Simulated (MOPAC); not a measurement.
Run report: AlH3S, property calculation

AlH3S, SMILES [AlH2][SH], computed with PM6-DH2, closed shell, dispersion DH2 (MOPAC 23.2.5).

The geometry was optimised with PM6-DH2.

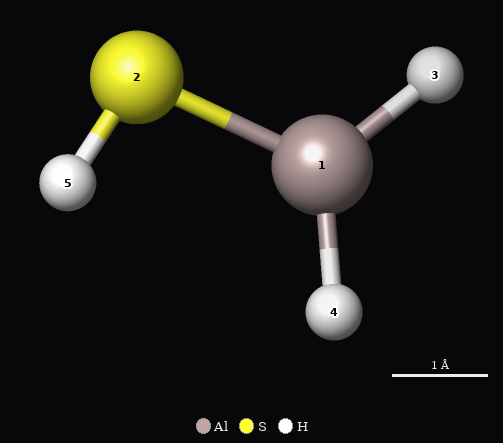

Fig. 1: The input geometry (ball-and-stick view, seen at a tilt; atoms are numbered from 1 in the order of the input). Sticks mark near contacts.

### Input file (run.mop)
```
1SCF DENSITY ENPART BONDS PM6-DH2 THREADS=1 AUX(PRECISION=6)
job AlH3S

Al    -0.647667 +1    -0.064195 +1    -0.189946 +1
S      1.114713 +1    -0.337314 +1     1.044587 +1
H     -1.984448 +1    -0.662112 +1     0.359043 +1
H     -0.501812 +1     0.702778 +1    -1.546586 +1
H      2.023237 +1     0.295613 +1     0.254565 +1
```

Machine: 1 thread of Arm Neoverse V1, 24 GiB of memory available, shared host.

Run as:
```bash
mopac run.mop
```

### What the program printed
```
MOPAC v23.2.5
PM6-DH2 CALCULATION RESULTS

 *  PM6-DH2    - CORRECT DISPERSION AND HYDROGEN BOND TERMS USING PM6-DH2
 *  1SCF       - DO 1 SCF AND THEN STOP
 *  THREADS=1  - MULTI-THREADING NOT USED
 *  AUX        - OUTPUT AUXILIARY INFORMATION
 *  ENPART     - ENERGY TO BE PARTITIONED INTO COMPONENTS
 *  DENSITY    - FINAL DENSITY MATRIX TO BE PRINTED
 *  BONDS      - FINAL BOND-ORDER MATRIX TO BE PRINTED
1SCF DENSITY ENPART BONDS PM6-DH2 THREADS=1 AUX(PRECISION=6)
 job AlH3S

   ATOM   CHEMICAL          X               Y               Z
  NUMBER   SYMBOL      (ANGSTROMS)     (ANGSTROMS)     (ANGSTROMS)

     1      Al         -0.64766700  *  -0.06419500  *  -0.18994600  *
     2       S          1.11471300  *  -0.33731400  *   1.04458700  *
     3       H         -1.98444800  *  -0.66211200  *   0.35904300  *
     4       H         -0.50181200  *   0.70277800  *  -1.54658600  *
     5       H          2.02323700  *   0.29561300  *   0.25456500  *

          CARTESIAN COORDINATES

    NO.       ATOM           X           Y           Z

     1        Al         -0.6477     -0.0642     -0.1899
     2         S          1.1147     -0.3373      1.0446
     3         H         -1.9844     -0.6621      0.3590
     4         H         -0.5018      0.7028     -1.5466
     5         H          2.0232      0.2956      0.2546

           Empirical Formula: H3 Al S  =     5 atoms

      MOLECULAR POINT GROUP   :   Cs

      RHF CALCULATION, NO. OF DOUBLY OCCUPIED LEVELS = 6

          *********************************************
          *                                           *
          *                 WARNING                   *
          *                                           *
          *********************************************

          Dispersion parameters missing for Aluminum

          *********************************************
          *                                           *
          *              END OF WARNING               *
          *                                           *
          *********************************************

 -------------------------------------------------------------------------------
 1SCF DENSITY ENPART BONDS PM6-DH2 THREADS=1 AUX(PRECISION=6)
 job AlH3S

     1SCF WAS SPECIFIED, SO BFGS WAS NOT USED
     SCF FIELD WAS ACHIEVED

                              PM6-DH2 CALCULATION

          FINAL HEAT OF FORMATION =         37.34450 KCAL/MOL =     156.24938 KJ/MOL

          COSMO AREA              =        100.29 SQUARE ANGSTROMS
          COSMO VOLUME            =         87.40 CUBIC ANGSTROMS

          IONIZATION POTENTIAL    =          9.556636 EV
          HOMO LUMO ENERGIES (EV) =         -9.557  0.459
          NO. OF FILLED LEVELS    =          6
          MOLECULAR WEIGHT        =         62.0652         POINT GROUP:  Cs

          MOLECULAR DIMENSIONS (Angstroms)

            Atom       Atom       Distance
            H     5    H     3     4.12186
            H     4    S     2     2.96823
            H     4    H     5     0.00061

          SCF CALCULATIONS        =          1

          WALL-CLOCK TIME         =      0.008 SECONDS
          COMPUTATION TIME        =      0.008 SECONDS

   ATOM   CHEMICAL          X               Y               Z
  NUMBER   SYMBOL      (ANGSTROMS)     (ANGSTROMS)     (ANGSTROMS)

     1      Al         -0.64766700  *  -0.06419500  *  -0.18994600  *
     2       S          1.11471300  *  -0.33731400  *   1.04458700  *
     3       H         -1.98444800  *  -0.66211200  *   0.35904300  *
     4       H         -0.50181200  *   0.70277800  *  -1.54658600  *
     5       H          2.02323700  *   0.29561300  *   0.25456500  *

                             CARTESIAN COORDINATES

   1   Al       -0.647667000    -0.064195000    -0.189946000
   2    S        1.114713000    -0.337314000     1.044587000
   3    H       -1.984448000    -0.662112000     0.359043000
   4    H       -0.501812000     0.702778000    -1.546586000
   5    H        2.023237000     0.295613000     0.254565000

           Empirical Formula: H3 Al S  =     5 atoms

      MOLECULAR POINT GROUP   :   Cs

                  EIGENVALUES
 -29.63195 -15.44749 -13.48338 -11.99648 -10.72106  -9.55664   0.45928   0.81961
   1.41991   2.10145   2.19316   2.24661   2.67111   3.64077   4.38727   5.53744
 106.56236 106.59450 106.68413 107.94078 108.00497

              NET ATOMIC CHARGES AND DIPOLE CONTRIBUTIONS

  ATOM NO.   TYPE          CHARGE      No. of ELECS.   s-Pop       p-Pop       d-Pop
    1         Al           0.400422        2.5996     1.05671     1.51497     0.02790
    2          S          -0.476315        6.4763     1.92535     4.43979     0.11117
    3          H          -0.058824        1.0588     1.05882
    4          H          -0.070563        1.0706     1.07056
    5          H           0.205280        0.7947     0.79472
 DIPOLE           X         Y         Z       TOTAL
 POINT-CHG.    -1.070     0.889    -2.081     2.503
 HYBRID         0.591    -0.193     0.602     0.866
 SUM           -0.479     0.695    -1.479     1.703

                     DENSITY MATRIX IS

               S Al  1   PX Al  1   PY Al  1   PZ Al  1   X2 Al  1   XZ Al  1
 ------------------------------------------------------------------------------
  S Al    1   1.056706
 PX Al    1  -0.104562   0.648659
 PY Al    1   0.014702   0.145860   0.277551
 PZ Al    1  -0.070726  -0.039752  -0.276115   0.588759
 X2 Al    1   0.027822  -0.003683  -0.019188   0.031830   0.005519
 XZ Al    1  -0.012755   0.051797   0.006715   0.019878   0.002027   0.008009
 Z2 Al    1   0.013360   0.013530   0.030328  -0.032238  -0.003390   0.001065
 YZ Al    1  -0.047656   0.003681  -0.007408   0.032286   0.000509   0.001076
 XY Al    1   0.026550  -0.035231   0.003426   0.007931   0.001209  -0.002805
  S  S    2   0.079214   0.142242  -0.030842   0.115776   0.055303   0.085337
 PX  S    2  -0.388967  -0.420296   0.019017  -0.385453  -0.003375  -0.049814
 PY  S    2   0.071919   0.046704   0.325881   0.200877   0.017898   0.019483
 PZ  S    2  -0.293760  -0.436234   0.189502  -0.106285  -0.043636  -0.008572
 X2  S    2   0.037324   0.035410  -0.016958   0.033660   0.004249   0.001969
 XZ  S    2   0.060224   0.083792  -0.011194   0.049049  -0.001919   0.009339
 Z2  S    2   0.004587   0.021925  -0.011321  -0.016476   0.000569  -0.000642
 YZ  S    2  -0.012999  -0.014895  -0.019005  -0.009973  -0.004767   0.000425
 XY  S    2  -0.015053  -0.025606  -0.015075  -0.019405   0.003910  -0.005432
  S  H    3   0.602004  -0.658046  -0.298597   0.278278   0.038307  -0.046136
  S  H    4   0.599679   0.081338   0.380439  -0.668965  -0.023938  -0.013594
  S  H    5  -0.006662   0.000607   0.022184  -0.040517   0.037774  -0.001597

              Z2 Al  1   YZ Al  1   XY Al  1    S  S  2   PX  S  2   PY  S  2
 ------------------------------------------------------------------------------
 Z2 Al    1   0.005261
 YZ Al    1  -0.002276   0.004484
 XY Al    1  -0.000332   0.000546   0.004630
  S  S    2   0.002721  -0.015359  -0.020568   1.925353
 PX  S    2  -0.024730   0.001068   0.011289  -0.004212   1.246724
 PY  S    2   0.011554   0.040479   0.060704  -0.096292  -0.168445   1.722658
 PZ  S    2   0.049250   0.001689   0.021170   0.175799   0.044158   0.237123
 X2  S    2  -0.003471   0.000865  -0.000302  -0.015418  -0.045817   0.015834
 XZ  S    2   0.005997  -0.003021  -0.006408   0.018564  -0.229877  -0.069211
 Z2  S    2  -0.002094  -0.001684  -0.003215  -0.010096   0.018803  -0.067074
 YZ  S    2   0.003847  -0.004056  -0.005382   0.035085  -0.039446  -0.149646
 XY  S    2  -0.007205   0.001117   0.001603  -0.022420   0.130600  -0.004421
  S  H    3  -0.029183  -0.013253   0.046155  -0.011951   0.082953  -0.007293
  S  H    4   0.053519  -0.057608   0.003799   0.017121   0.070671  -0.034853
  S  H    5  -0.033809   0.012483   0.017209   0.220913   0.585568   0.436589

              PZ  S  2   X2  S  2   XZ  S  2   Z2  S  2   YZ  S  2   XY  S  2
 ------------------------------------------------------------------------------
 PZ  S    2   1.470408
 X2  S    2  -0.103142   0.009466
 XZ  S    2   0.004091   0.005557   0.049326
 Z2  S    2  -0.075267   0.003419  -0.000547   0.006135
 YZ  S    2   0.086743  -0.007399   0.018572   0.000169   0.023942
 XY  S    2  -0.100710   0.003377  -0.027364   0.006108  -0.013687   0.022302
  S  H    3   0.047733   0.009796  -0.035298  -0.015013  -0.003153   0.025208
  S  H    4   0.093668  -0.021592   0.002536   0.009318   0.007192  -0.012596
  S  H    5  -0.562083   0.029027  -0.149971   0.018237  -0.114119   0.114107

               S  H  3    S  H  4    S  H  5
 ------------------------------------------
  S  H    3   1.058824
  S  H    4  -0.111852   1.070563
  S  H    5   0.060628  -0.032098   0.794720

          ATOMIC ORBITAL ELECTRON POPULATIONS

     Atom    s        px        py        pz      x^2-y^2     xz        z^2       yz        xy
    1 Al   1.05671   0.64866   0.27755   0.58876   0.00552   0.00801   0.00526   0.00448   0.00463
    2  S   1.92535   1.24672   1.72266   1.47041   0.00947   0.04933   0.00614   0.02394   0.02230
    3  H   1.05882
    4  H   1.07056
    5  H   0.79472

          BONDING CONTRIBUTION OF EACH M.O.

  0.6006  1.7870  1.7953  2.0378  1.3508  0.3760 -0.3429 -0.3005 -0.8069 -0.0200
 -0.0006 -0.0193 -1.0904 -1.6968 -1.7562 -1.8163 -0.0084 -0.0182 -0.0048 -0.0329
 -0.0335

            (VALENCIES)   BOND ORDERS

     1 Al     (2.981)     2  S 1.042     3  H 0.969     4  H 0.965

     2  S     (2.017)     1 Al 1.042     5  H 0.948     4  H 0.016     3  H 0.012

     3  H     (0.997)     1 Al 0.969     4  H 0.013     2  S 0.012

     4  H     (0.995)     1 Al 0.965     2  S 0.016     3  H 0.013

     5  H     (0.958)     2  S 0.948

            For more detail of energy partitioning, add keyword 'LARGE'

                    Total contribution from hydrogen bonds:         0.000 disp.:   -0.075 Tot:    -0.075 kcal/mol

***  SUMMARY OF ENERGY PARTITION  ***
 ---------------------------------------
     ONE-CENTER TERMS

 ELECTRON-NUCLEAR  (ONE-ELECTRON)         -359.7217 EV
 ELECTRON-ELECTRON (TWO-ELECTRON)          134.8495 EV

 TOTAL OF ONE-CENTER TERMS                -224.8722 EV
 ---------------------------------------
     TWO-CENTER TERMS

 RESONANCE ENERGY                          -42.8180 EV
 EXCHANGE ENERGY                           -16.3741 EV

 EXCHANGE + RESONANCE ENERGY:              -59.1921 EV

 ELECTRON-ELECTRON REPULSION               237.1625 EV
 ELECTRON-NUCLEAR ATTRACTION              -490.4102 EV
 NUCLEAR-NUCLEAR REPULSION                 272.2842 EV

 TOTAL ELECTROSTATIC INTERACTION            19.0366 EV

 GRAND TOTAL OF TWO-CENTER TERMS           -40.1555 EV
 ---------------------------------------
 ETOT (EONE + ETWO)                       -265.0277 EV

 *                    *
 * JOB ENDED NORMALLY *
 *                    *

 TOTAL JOB TIME:             0.02 SECONDS

 == MOPAC DONE ==
```

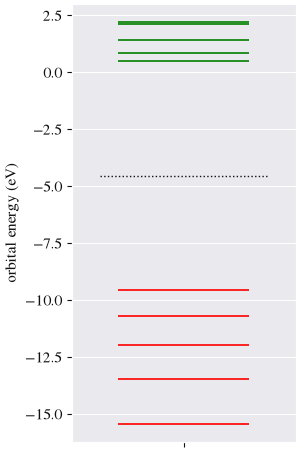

Fig. 2: Orbital energies near the frontier; the dotted line parts filled from empty levels, and levels within 0.02 eV of each other stand side by side. Highest filled −9.56 eV, lowest empty 0.46 eV, 10.02 eV apart.

### Key numbers

| quantity | value |
| --- | --- |
| outcome | converged |
| heat of formation | 37.34 kcal/mol |
| basis functions | 21 |
| HOMO | −9.56 eV |
| LUMO | 0.46 eV |
| dipole moment | 1.70 D |
| peak memory | 0.072 GiB |

### Notes

MOPAC's energies along a path are heats of formation.
